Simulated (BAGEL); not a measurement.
# BNH4 (SMILES BN): HF/def2-TZVPP (density fitting with qzvpp-jkfit)

What is the electronic atomisation energy of BNH4 at HF/def2-TZVPP (density fitting with qzvpp-jkfit)? 

The calculation is run with BAGEL 1.2.2.

13 further runs of the same task are left out: 13 set aside as unsound or not needed.

## Step 1: The system as given

The species is BNH4 (6 atoms), meant as a singlet with charge 0. SMILES: `BN`. Geometry: relaxed at PBE0-D4/def2-TZVP.

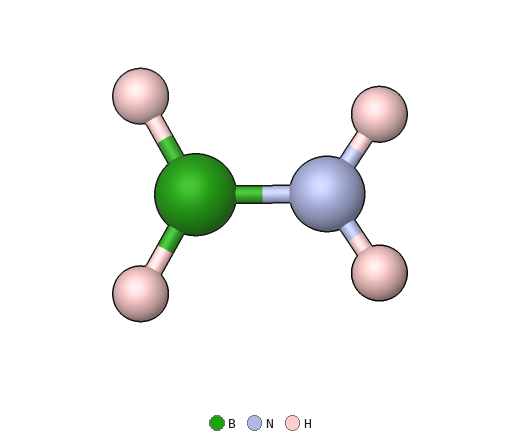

The structure, seen from a chosen angle (boron green, nitrogen light blue, hydrogen pink).

## Step 2: A single-point energy at HF/def2-TZVPP (density fitting with qzvpp-jkfit)

Contents of input.json:

```json
{ "bagel" : [

{
  "title" : "molecule",
  "basis" : "tzvpp",
  "df_basis" : "qzvpp-jkfit",
  "angstrom" : true,
  "geometry" : [
    { "atom" : "B", "xyz" : [      -0.128200,      -0.679600,      -0.025600 ] },
    { "atom" : "N", "xyz" : [       0.146100,       0.677400,       0.010800 ] },
    { "atom" : "H", "xyz" : [       0.225800,      -1.368000,       0.887500 ] },
    { "atom" : "H", "xyz" : [      -0.712000,      -1.128700,      -0.969200 ] },
    { "atom" : "H", "xyz" : [      -0.121600,       1.313700,      -0.720800 ] },
    { "atom" : "H", "xyz" : [       0.632000,       1.121400,       0.771300 ] }
  ]
},

{ "title" : "hf" },

{ "title" : "print", "file" : "orbitals.molden", "orbitals" : true }

]}
```

Command:

```sh
BAGEL_NUM_THREADS=1 BAGEL input.json > input.out
```

The log of the run:

```text
* using 1 threads per process

  ===============================================================
  ===============================================================

  *** Geometry ***

  { "atom" : "B", "xyz" : [     -0.242263,     -1.284258,     -0.048377 ] },
  { "atom" : "N", "xyz" : [      0.276089,      1.280100,      0.020409 ] },
  { "atom" : "H", "xyz" : [      0.426700,     -2.585145,      1.677132 ] },
  { "atom" : "H", "xyz" : [     -1.345485,     -2.132934,     -1.831523 ] },
  { "atom" : "H", "xyz" : [     -0.229791,      2.482533,     -1.362115 ] },
  { "atom" : "H", "xyz" : [      1.194307,      2.119139,      1.457546 ] },

  Number of auxiliary basis functions:      224

  Since a DF basis is specified, we compute 2- and 3-index integrals:
    o Being stored without compression. Storage requirement is 0.025 GB

  Number of basis functions:      118
  Number of electrons      :       16

    * METHOD: MOLECULE                             0.09

  *** RHF ***

  === Nuclear Repulsion ===
    32.3160930479

      * DIIS with orbital gradients will be used.

  === RHF iteration (tzvpp) ===
      0        -81.39858089          0.02086077           0.02
      1        -81.48944802          0.01215813           0.02
      2        -81.52866770          0.00157234           0.02
      3        -81.52964588          0.00016689           0.02
      4        -81.52965672          0.00004128           0.02
      5        -81.52965755          0.00000754           0.02
      6        -81.52965758          0.00000155           0.02
      7        -81.52965758          0.00000033           0.02
      8        -81.52965758          0.00000009           0.02
      9        -81.52965758          0.00000004           0.02
     10        -81.52965758          0.00000001           0.02
    * SCF iteration converged.

    * Permanent dipole moment:
           (   -0.134436,    -0.665680,    -0.017827) a.u.

    * METHOD: HF                                   0.28

    * METHOD: PRINT                                0.04

  ===============================================================
```

It took 0.54 s on 1 thread of Arm Neoverse V1, shared host.

## Step 3: The B atom, same level

Contents of job.json:

```json
{ "bagel": [

{
  "title": "molecule",
  "basis": "tzvpp",
  "df_basis": "qzvpp-jkfit",
  "angstrom": "true",
  "geometry": [
    { "atom": "B", "xyz": [       0.000000,       0.000000,       0.000000 ] }
  ]
},

{ "title": "uhf", "nopen": 1 },

{ "title": "print", "file": "orbitals.molden", "orbitals": "true" }

]}
```

Run the same way, it converges to -24.53233 Eh (log not shown).

## Step 4: The H atom at the same level

Contents of hf.json:

```json
{ "bagel": [

{
  "title": "molecule",
  "basis": "tzvpp",
  "df_basis": "qzvpp-jkfit",
  "angstrom": true,
  "geometry": [
    { "atom": "H", "xyz": [    0.000000,    0.000000,    0.000000 ] }
  ]
},
{
  "title": "uhf",
  "nopen": 1
},
{
  "title": "print",
  "file": "orbitals.molden",
  "orbitals": true
}

]}
```

Run the same way, it converges to -0.49981 Eh (log not shown).

## Step 5: The N atom at the same level

Contents of hf.json:

```json
{ "bagel" : [

{
  "title" : "molecule",
  "basis" : "tzvpp",
  "df_basis" : "qzvpp-jkfit",
  "angstrom" : "true",
  "geometry" : [
    { "atom" : "N", "xyz" : [       0.000000,       0.000000,       0.000000 ] }
  ]
},

{
  "title" : "uhf",
  "nopen" : 3
},

{
  "title" : "print",
  "file" : "orbitals.molden",
  "orbitals" : "true"
}

]}
```

Run the same way, it converges to -54.40274 Eh (log not shown).

## Step 6: What came out

Level: HF/def2-TZVPP (density fitting with qzvpp-jkfit).

| quantity | value |
| --- | --- |
| molecule: total energy | -81.52966 Eh |
| molecule: dipole moment | 1.73 D |
| molecule: HOMO energy | -11.98 eV |
| molecule: LUMO energy | 3.29 eV |
| molecule: HOMO–LUMO gap | 15.27 eV |
| B atom: total energy | -24.53233 Eh |
| B atom: dipole moment | 0.00 D |
| B atom: ⟨S²⟩ | 0.761 |
| H atom: total energy | -0.49981 Eh |
| H atom: dipole moment | 0.00 D |
| H atom: ⟨S²⟩ | 0.750 |
| N atom: total energy | -54.40274 Eh |
| N atom: dipole moment | 0.00 D |
| N atom: ⟨S²⟩ | 3.758 |
| electronic atomisation energy | 16.200 eV |

In words: Taking the molecule apart into free atoms costs 16.20 eV (1563 kJ/mol), before zero-point energy and without spin-orbit coupling. Hartree–Fock lacks the correlation of the bonding pairs, which as a rule makes this value much too low; in minimal bases other errors can mask that.
